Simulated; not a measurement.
# NaTaS3 (model cell, started as cubic perovskite with Ta in the octahedra): a soft mode frozen in, part 3 of 3

Which phase does NaTaS3 (model cell, started as cubic perovskite with Ta in the octahedra) fall into along its unstable mode, and how much energy does it gain?

DFT PBE, scalar-relativistic, plane waves, PAW; PAW set soft_1.

So far. Step 5 (Energy along the mode, all amplitudes (two of the runs …): The lowest of the steps tried is at 0.04 Å, 0.964 meV/atom below the parent; the bottom of the well need not coincide with a step. Step 7 (The new phase in its own primitive cell): The largest force component left is 0.044 meV/Å and the pressure is 0.000 GPa, within the tolerances set. The cell now holds 22.63 Å³/atom. The relaxed cell has a = 6.843, c = 9.666 Å (conventional setting).

The structure was built from a prototype and need not be the compound's stable phase.

## Step 8: Modes of the new phase, k-mesh 6×6×6

A relaxed structure may still be a saddle point, so its zone-centre modes are computed. No field response is asked.

Contents of input.yaml:

```yaml
crystal:
  lattice:
    - [-3.4213382391, 3.4213382391, 4.8329634625]
    - [3.4213382391, -3.4213382391, 4.8329634625]
    - [3.4213382391, 3.4213382391, -4.8329634625]
  atoms:
    - { symbol: Na, position: [0.75, 0.75, 0.0] }
    - { symbol: Na, position: [0.25, 0.25, 0.0] }
    - { symbol: Ta, position: [0.5, 0.0, 0.5] }
    - { symbol: Ta, position: [0.0, 0.5, 0.5] }
    - { symbol: S, position: [0.7452134793, 0.7547865207, 0.5] }
    - { symbol: S, position: [0.2547865207, 0.2452134793, 0.5] }
    - { symbol: S, position: [0.2452134793, 0.7452134793, 0.9904269586] }
    - { symbol: S, position: [0.7547865207, 0.2547865207, 0.0095730414] }
    - { symbol: S, position: [0.75, 0.25, 0.5] }
    - { symbol: S, position: [0.25, 0.75, 0.5] }
kpoints:
  mp_grid: { grid: [6, 6, 6] }
hamiltonian:
  xc: pbe
  pseudopotentials: { kind: paw, paw: { folder: soft_1 } }
scf:
  occupations: { method: methfessel_paxton, width: 0.2 }
output:
  eigenvalues: true
phonons:
  method: dfpt
```

Command:

```console
$ dft run input.yaml --threads 4 --pin off --max-ram 16384MiB --backend cpu --events-out ev --progress --plain --runs-dir out
```

Numbers of over 12 decimals in the logs are rounded to 6 here.

Output:

```text
[...]
Crystal: 10 atoms, lattice volume = 226.290 Å³
Basis set: ecut = 420 eV, 4477 PW (Γ), exchange–correlation on 96×96×96 points (8 copies of the dense FFT grid, shifted against one another)
Bands: 50, of which v1, the nominal top of the filled ones, is band 40 counted from 1 (39 counted from 0)
Symmetry: 16 space group operations
k-points: 112 of 216 (irreducible under 1 space group operation, time reversal used)
[...]
SCF iter   1: F=—  HF=-28261.041395 eV  |F-HF|=—  |Δ(HF+E_count)|=         —  Δρ=3.76e-2  dr2=2.22e0  ethr=3.10e-3  ⟨swp⟩=7.9  Hψ=23271  notcnv=0
[...]
SCF iter  11: F=-28260.259667 eV  HF=-28260.259667 eV  |F-HF|=1.09e-11  |Δ(HF+E_count)|=  3.86e-10  S|Δr|=    0.00e0  Δρ=5.07e-8  dr2=6.91e-12  ethr=1.00e-12  ⟨swp⟩=13.9  Hψ=33369  notcnv=0
SCF 1 converged in 11 iterations: F = -28260.259667 eV  dr2 = 6.91e-12
[...]
DFPT response loops at Γ: preconditioner auto → Kerker (q_TF=auto, 2.294 Å⁻¹) (partly filled bands, converged f_vac=0.031); β = 1.00, the filter's whole step (`scf.mixing.beta` (0.50) is not read by the response loops under this deck's `scf.mixing.preconditioner`; to damp them name `kerker` or `kerker_dos`, under which they read `scf.mixing.beta`, and type it under 1.00, their step now; both keys bind the ground state too); Broyden in place of MSR1
SCF converged after 11 iterations
[...]
Free energy (F): -28260.259667 eV
[...]
Internal energy: -28260.271443 eV  (E = F + TS)
E sigma→0 (E₀):  -28260.262611 eV
Entropy (-TS):   0.011776 eV (1.178 meV/atom)
Fermi energy:    6.223671 eV
[...]
--- Band table (eV; the first three rows and the last of 112) ---
  k-point 0: bands = [... 36 lower, 5.5395, 5.6125, 5.6797, 5.6797, 6.3445, 6.3445, 6.4036, 8.1566, ... 6 higher]
  k-point 1: bands = [... 36 lower, 5.3590, 5.6925, 5.9082, 5.9385, 6.3387, 6.7796, 6.8116, 8.1805, ... 6 higher]
  k-point 2: bands = [... 36 lower, 4.9513, 5.3637, 5.3656, 5.7184, 6.3273, 7.9816, 7.9898, 8.1985, ... 6 higher]
  k-point 111: bands = [... 36 lower, 4.5494, 5.3638, 5.3638, 5.6588, 6.3871, 8.1923, 8.5404, 8.5404, ... 6 higher]
--- Phonons (Γ-DFPT): 8 representative perturbations + reference, on 112 of 216 k-points (Σ response iterations 27) ---
  k mesh reduced under 1 symmetry operation, with k and −k counted as one. Each operation leaves every solved perturbation unchanged. A smaller set is not used because it would not reduce the number of displacements times k-points to solve
  ASR residual: 1.205e-4 → 0.000e0 eV/Å²; symmetrization residual: 1.233e-5 eV/Å²
  ASR residual per site (eV/Å²): 7.67e-5 7.67e-5 1.20e-4 1.20e-4 6.56e-6 6.56e-6 6.56e-6 6.56e-6 3.34e-5 3.34e-5
  Γ frequencies (cm⁻¹): -102.72 -102.72 -97.81 -39.47 -39.47 -38.78 -19.99 -19.99 -17.88 0.00 0.00 0.00 20.53 41.62 41.62 86.72 95.76 95.76 97.04 162.87 163.61 163.61 205.42 207.09 207.09 239.77 332.65 339.95 339.95 492.95
  non-analytic LO–TO correction: not included (Born effective charges unavailable; polar crystals: no LO–TO splitting at Γ)
```

Run time: 6.6 min. Hardware: 4 threads of Arm Neoverse V1, shared host; peak memory 3.7 GiB.

Numbers from this step:

* sum-rule residual before enforcement: 1.20e-4 eV/Å²
* point group: 4/mmm
* highest optical mode at the zone centre (no LO-TO term): 492.9 cm⁻¹
* lowest optical zone-centre mode: -102.7 cm⁻¹

Patterns of degenerate modes are one choice out of their space. Modes at Γ, with each element's share of the kinetic energy (negative means imaginary):

| mode | frequency (cm⁻¹) | symmetry | Na % | Ta % | S % |
| --- | --- | --- | --- | --- | --- |
| 1 | -102.7 | Eg | 0 | 0 | 100 |
| 2 | -102.7 | Eg | 0 | 0 | 100 |
| 3 | -97.8 | B1g | 0 | 0 | 100 |
| 4 | -39.5 | Eu | 91 | 2 | 7 |
| 5 | -39.5 | Eu | 91 | 2 | 7 |
| 6 | -38.8 | A2u | 89 | 1 | 10 |
| 7 | -20.0 | Eg | 100 | 0 | 0 |
| 8 | -20.0 | Eg | 100 | 0 | 0 |
| 9 | -17.9 | A2g | 100 | 0 | 0 |
| 10 | 0.0 | acoustic | 8 | 60 | 32 |
| 11 | 0.0 | acoustic | 8 | 60 | 32 |
| 12 | 0.0 | acoustic | 8 | 60 | 32 |
| 13 | 20.5 | A2u | 4 | 37 | 59 |
| 14 | 41.6 | Eu | 1 | 41 | 58 |
| 15 | 41.6 | Eu | 1 | 41 | 58 |
| 16 | 86.7 | B2g | 0 | 0 | 100 |
| 17 | 95.8 | Eu | 0 | 0 | 100 |
| 18 | 95.8 | Eu | 0 | 0 | 100 |
| 19 | 97.0 | B1u | 0 | 0 | 100 |
| 20 | 162.9 | B1u | 0 | 100 | 0 |
| 21 | 163.6 | Eu | 0 | 92 | 8 |
| 22 | 163.6 | Eu | 0 | 92 | 8 |
| 23 | 205.4 | A2g | 0 | 0 | 100 |
| 24 | 207.1 | Eg | 0 | 0 | 100 |
| 25 | 207.1 | Eg | 0 | 0 | 100 |
| 26 | 239.8 | A1g | 0 | 0 | 100 |
| 27 | 332.6 | A2u | 0 | 1 | 99 |
| 28 | 339.9 | Eu | 0 | 4 | 96 |
| 29 | 339.9 | Eu | 0 | 4 | 96 |
| 30 | 492.9 | B2g | 0 | 0 | 100 |

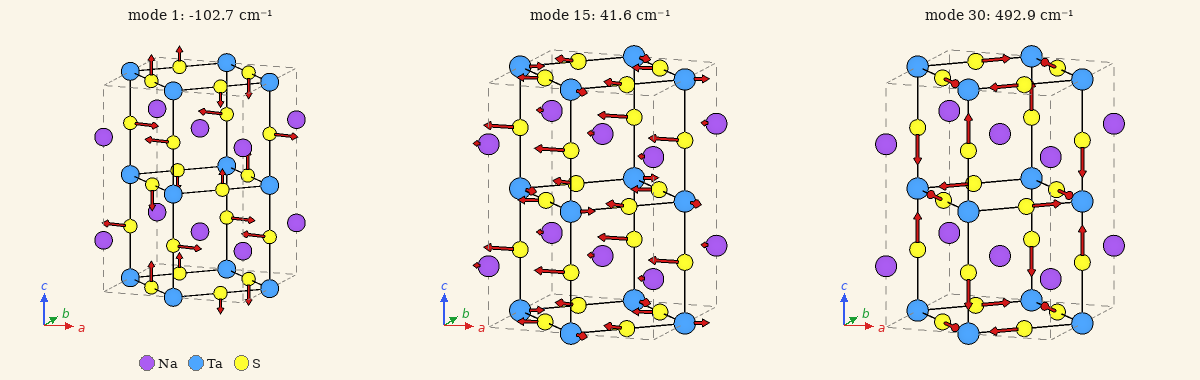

Displacement patterns of modes 1, 15 and 30 at Γ; arrows are exaggerated. Some periodic images of atoms are drawn too.

Before it was imposed, the acoustic sum rule was missed by 1.2e-4 eV/Å². Small misses are needed for a sound result but don't prove that mesh and cutoff are converged. The lowest optical mode is imaginary, 102.7i cm⁻¹, so the energy falls along it.

## Step 9: Results

| Property | Result |
| --- | --- |
| unstable mode of the parent | q = (-0.5, -0.5, -0.5), 143i cm⁻¹ |
| depth at the lowest point sampled | 0.964 meV/atom |
| largest atomic shift at that point | 0.04 Å |
| space group reached (within 0.01 Å) | I4/mcm |
| energy gained over the parent (first relaxation, on the mesh of the frozen mode) | 1.20 meV/atom |
| volume per atom, phase reached | 22.6 Å³ |
| gap on the k-mesh, phase reached | 0.194 eV |
| lowest optical zone-centre mode, phase reached | -103 cm⁻¹ |
| highest optical mode at the zone centre (no LO-TO term), phase reached | 493 cm⁻¹ |

What this shows: Along this mode the structure falls into I4/mcm, 1.20 meV/atom below the parent. At the parent's cell the well is 0.964 meV/atom deep on the steps tried, with its lowest point at a shift of 0.04 Å. Relaxing atoms and cell changes the gain by +0.23 meV/atom against the lowest step (energies at zero smearing). The new phase still has an imaginary mode at the zone centre of its cell, so it is a saddle point on the way to a lower structure. How so shallow a well moves with the k mesh was not tested. Of the 6 patterns followed to their end from this parent, this one ends 78.3 meV/atom above the lowest, Imma. Another end point lies within 1 meV/atom; how such a difference moves with mesh and cutoff was not tested. Each path keeps the symmetry of its pattern, so a lower phase may lie along a pattern not tried. With no gap, or one that is small against the smearing, the frequencies hang on the k mesh and the smearing, most of all near Kohn anomalies. Spin-orbit coupling is left out, which can matter for the heavy elements here. A phonon run warned that its eigensolver left some bands unconverged in a pass. The starting cell was built on a prototype and not taken from a measurement, so the phase need not exist.

[Logs are printed without paths, hosts, clocks, repeated set-up lines and the standing remarks that a program may print on its own settings, such as how far it seeks lower states.]

[Hosts, paths, dates, database ids (printed as entryN), source tags and the programs' standing remarks are cut or masked in the printed files.]
